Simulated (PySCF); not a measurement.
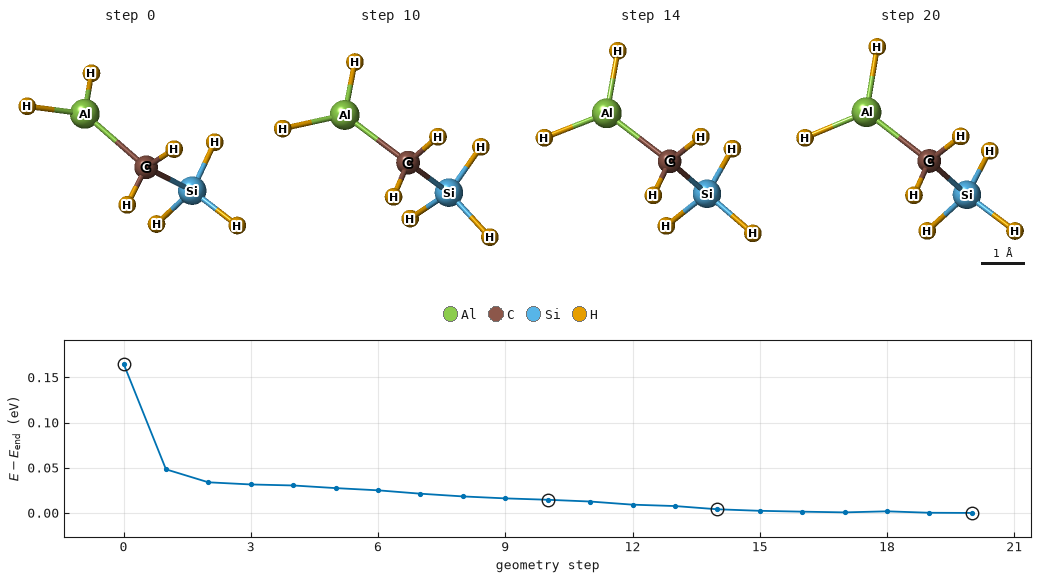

Frames of a relaxation of CH7AlSi, marked on the history of the run. The picture is a ball-and-stick view, seen from a free direction.

The start comes from GFN2-xTB. Its atoms were then displaced at random by about 0.01 Å.

All numbers below come from PBE0-D3(BJ)/def2-SVP geometry optimisation, gas phase (PySCF 2.14.0, density-fitted response routines). 

> What happens along the run?

The atom that moves furthest after the best rigid fit is an H atom (1.19 Å). Largest moves by element: H 1.19 Å, C 0.17 Å, Si 0.16 Å, Al 0.06 Å. Near-neighbour distances that change, for instance: H–Si 1.436 → 1.497 Å, C–Si 1.921 → 1.878 Å, H–Si 1.457 → 1.498 Å, Al–C 1.994 → 1.954 Å. Bond angles that change, for instance: H–Al–H 112.5° → 120.2°, C–Al–H 126.9° → 120.0°, C–Si–H 109.5° → 112.5°. Among other motions, groups turn about Al–C by about 65°. Over 20 geometry steps the energy falls by 0.165 eV. From step 0 to 10: an H atom moves most (0.60 Å), energy −0.151 eV. From step 10 to 14: an H atom moves most (0.52 Å), energy −0.011 eV. From step 14 to 20: an H atom moves most (0.27 Å), energy −0.004 eV.

```
step  E − E(0), eV
   0        0.0000
   1       -0.1170
   2       -0.1313
   3       -0.1337
   4       -0.1348
   5       -0.1377
   6       -0.1402
   7       -0.1439
   8       -0.1469
   9       -0.1491
  10       -0.1506
  11       -0.1526
  12       -0.1561
  13       -0.1576
  14       -0.1612
  15       -0.1629
  16       -0.1638
  17       -0.1646
  18       -0.1634
  19       -0.1650
  20       -0.1652
```

The PBE0-D3(BJ)/def2-SVP geometry optimisation behind this (10 atoms in its input) took 41 s of wall time on one thread of Arm Neoverse V1, with a peak memory of 0.37 GiB. The host was shared with other jobs.
